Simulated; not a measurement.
# Calculations on BHBrCl2F

**1. Relaxation**

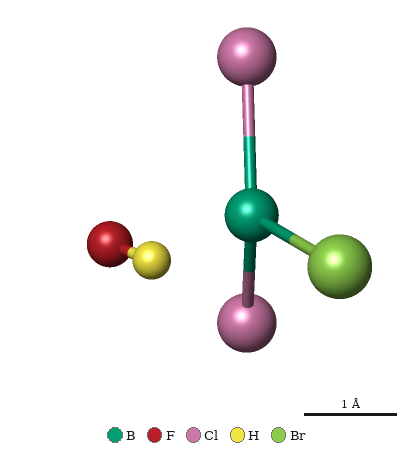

Starting structure of BHBrCl$_{2}$F (started from a transition state, displaced along its imaginary mode). The picture is a ball-and-stick view, seen from a free direction.

These are results of RKS PBE0-D4/def2-TZVP, not measurements.

Input file:
```yaml
crystal:
  periodic: [false, false, false]
  atoms:
    - {symbol: B, position_ang: [-0.365703, 0.273785, -0.257254]}
    - {symbol: F, position_ang: [1.316318, -0.351741, 0.147424]}
    - {symbol: Cl, position_ang: [-0.676127, -0.336290, -1.876142]}
    - {symbol: Cl, position_ang: [-0.263985, 2.004892, 0.029606]}
    - {symbol: H, position_ang: [0.972546, -0.714535, 0.667512]}
    - {symbol: Br, position_ang: [-0.982950, -0.876112, 1.288854]}
basis:
  gaussian: {orbitals: def2-TZVP}
hamiltonian: {xc: pbe0, dispersion: d4}
relax: {f_tol: 0.005, max_steps: 200}
```

Launched with:
```bash
dft run in.yaml --threads 4 --pin off --events-out ev --progress --plain --max-ram 9574MiB
```

Q: Where does the relaxation end?

A: The atom that moves furthest after the best rigid fit is F2 (0.81 Å). By element the largest moves are F 0.81 Å, H 0.52 Å, B 0.51 Å, Br 0.28 Å, Cl 0.27 Å. Among the contacts that change: B1–F2 1.840 → 3.152 Å, F2–Br6 2.620 → 3.342 Å, H5–Br6 2.058 → 2.590 Å, F2–H5 0.721 → 0.925 Å. Among the angles between lasting bonds that change: Cl3–B1–Br6 116.9° → 119.3°. Over 16 accepted moves (20 points after the start) the energy falls by 273.7 kJ/mol. Largest force component: 20 eV/Å at the start, 0.0024 eV/Å at the end. The line search rejected the trial steps at points 6, 10, 12, 18 of the run, counted from 0. The forces were under the threshold at step 15 (counted from 0), but the run went on from there.

History of the run:

```json
{"step": "0", "E − E(0), kJ/mol": "0.00", "largest force component, eV/Å": "19.9206", "note": ""}
{"step": "1", "E − E(0), kJ/mol": "-238.92", "largest force component, eV/Å": "0.8223", "note": ""}
{"step": "2", "E − E(0), kJ/mol": "-244.95", "largest force component, eV/Å": "0.7542", "note": ""}
{"step": "3", "E − E(0), kJ/mol": "-247.46", "largest force component, eV/Å": "0.4829", "note": ""}
{"step": "4", "E − E(0), kJ/mol": "-260.09", "largest force component, eV/Å": "0.7446", "note": ""}
{"step": "5", "E − E(0), kJ/mol": "-270.15", "largest force component, eV/Å": "0.5750", "note": ""}
{"step": "6", "E − E(0), kJ/mol": "-266.30", "largest force component, eV/Å": "0.9927", "note": "rejected"}
{"step": "7", "E − E(0), kJ/mol": "-272.00", "largest force component, eV/Å": "0.4415", "note": ""}
{"step": "8", "E − E(0), kJ/mol": "-272.94", "largest force component, eV/Å": "0.1366", "note": ""}
{"step": "9", "E − E(0), kJ/mol": "-273.26", "largest force component, eV/Å": "0.1059", "note": ""}
{"step": "10", "E − E(0), kJ/mol": "-273.05", "largest force component, eV/Å": "0.4480", "note": "rejected"}
{"step": "11", "E − E(0), kJ/mol": "-273.49", "largest force component, eV/Å": "0.0355", "note": ""}
{"step": "12", "E − E(0), kJ/mol": "-273.33", "largest force component, eV/Å": "0.2053", "note": "rejected"}
{"step": "13", "E − E(0), kJ/mol": "-273.61", "largest force component, eV/Å": "0.0703", "note": ""}
{"step": "14", "E − E(0), kJ/mol": "-273.69", "largest force component, eV/Å": "0.0223", "note": ""}
{"step": "15", "E − E(0), kJ/mol": "-273.70", "largest force component, eV/Å": "0.0045", "note": ""}
{"step": "16", "E − E(0), kJ/mol": "-273.71", "largest force component, eV/Å": "0.0181", "note": ""}
{"step": "17", "E − E(0), kJ/mol": "-273.71", "largest force component, eV/Å": "0.0161", "note": ""}
{"step": "18", "E − E(0), kJ/mol": "-273.65", "largest force component, eV/Å": "0.0824", "note": "rejected"}
{"step": "19", "E − E(0), kJ/mol": "-273.71", "largest force component, eV/Å": "0.0053", "note": ""}
{"step": "20", "E − E(0), kJ/mol": "-273.71", "largest force component, eV/Å": "0.0024", "note": ""}
```

Final geometry:

```xyz
6

B    -0.8402    0.4276   -0.3446
F     2.0530   -0.6266    0.3272
Cl   -0.9097   -0.2168   -1.9456
Cl   -0.4995    2.0970   -0.0608
H     1.3810   -0.9518    0.8729
Br   -1.1845   -0.7295    1.1509
```

After the run, drawn alike:

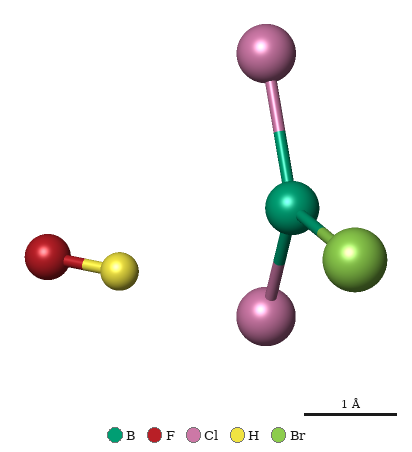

**2. Relaxation**

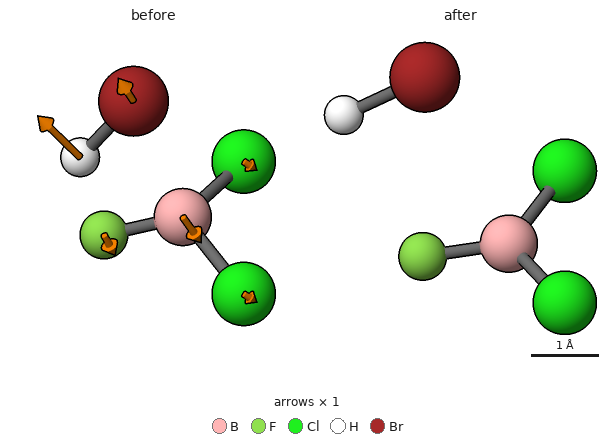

The structure of BHBrCl₂F (started from a transition state, displaced along its imaginary mode) before (left) and after (right) a relaxation, at one scale. The orange arrows give the displacements, at their true length.

A ball-and-stick model, seen from a free direction.

These are results of an electronic-structure code, RKS PBE0-D4/def2-TZVP, not measurements. Settings: force threshold 0.005 eV/Å; at most 200 steps.

> Summarise the run.

Over 19 accepted moves (22 points after the start) the energy falls by 1.327 eV. The largest force component goes from 6.5 to 0.0019 eV/Å. The line search rejected the trial steps at points 6, 13, 20 of the run, counted from 0. The atom that moves furthest after the best rigid fit is the H atom (1.06 Å). By element the largest moves are H 1.06 Å, B 0.60 Å, Br 0.53 Å, F 0.46 Å, Cl 0.28 Å. Among the contacts that change: B–Br 2.399 → 3.513 Å, Br–F 2.673 → 3.530 Å, Br–Cl 3.355 → 4.072 Å, B–F 1.231 → 1.313 Å. Bond angles that change, for instance: Cl–B–Cl 116.8° → 121.6°, F–B–Cl 117.1° → 119.2°. Cost: 83 s on 4 threads of Arm Neoverse V1, with other jobs on the host.

**3. Reaction**

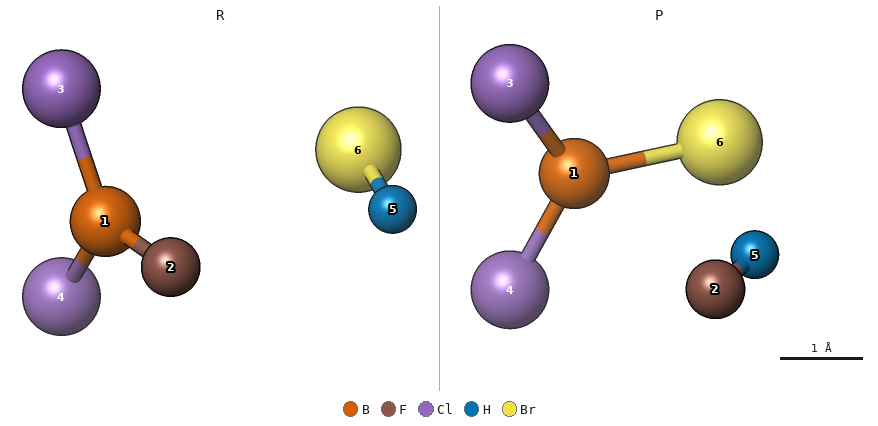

Reactant (R) and product (P) of one elementary step of BHBrCl₂F. The picture is a ball-and-stick view, seen at a tilt.

Stationary points at PBE0-D4/def2-TZVP, single-point energies with CCSD(T)/CBS, B2PLYP, BHLYP-D4, PBE-D4 (def2-TZVPP where no basis is named). The energies are electronic, without zero-point or thermal terms, and both ends are the minima reached downhill from the saddle, with any fragments still in contact. CCSD(T)/CBS stands for a frozen-core estimate: MP2 correlation extrapolated from def2-TZVPP and def2-QZVPP, CCSD(T) minus MP2 from the smaller set.

Predict the saddle point between them and the barrier.

Answer. Counted by bonded pieces, R holds BCl₂F + HBr and P holds BBrCl₂ + HF. From R over the saddle to P, bonds form: B1–Br6 (3.51 → 2.21 → 1.92 Å), F2–H5 (3.03 → 1.15 → 0.92 Å). Bonds break: B1–F2 (1.31 → 1.54 → 3.15 Å), H5–Br6 (1.42 → 1.71 → 2.59 Å). The saddle has one imaginary mode, 814i cm⁻¹. With CCSD(T)/CBS the barrier is 140.5 kJ/mol from R and 78.5 kJ/mol from P, and P lies 61.9 kJ/mol above R.

```
      level  barrier from R (kJ/mol)  barrier from P (kJ/mol)  P less R (kJ/mol)
CCSD(T)/CBS                    140.5                     78.5               61.9
     B2PLYP                    146.4                     75.9               70.5
   BHLYP-D4                    162.8                     85.6               77.2
     PBE-D4                    109.4                     50.6               58.8
```

Against CCSD(T)/CBS, B2PLYP comes closest on the barrier from R (+5.9 kJ/mol) and PBE-D4 misses most (−31.0 kJ/mol).

The saddle point in the same view, with dashed sticks for the bonds that form or break:

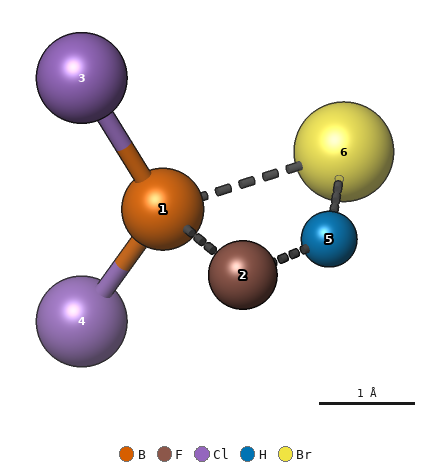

Limits of the set-up: the start holds two separate molecules, 3.0 Å apart at their closest, whose relative position is a soft coordinate.
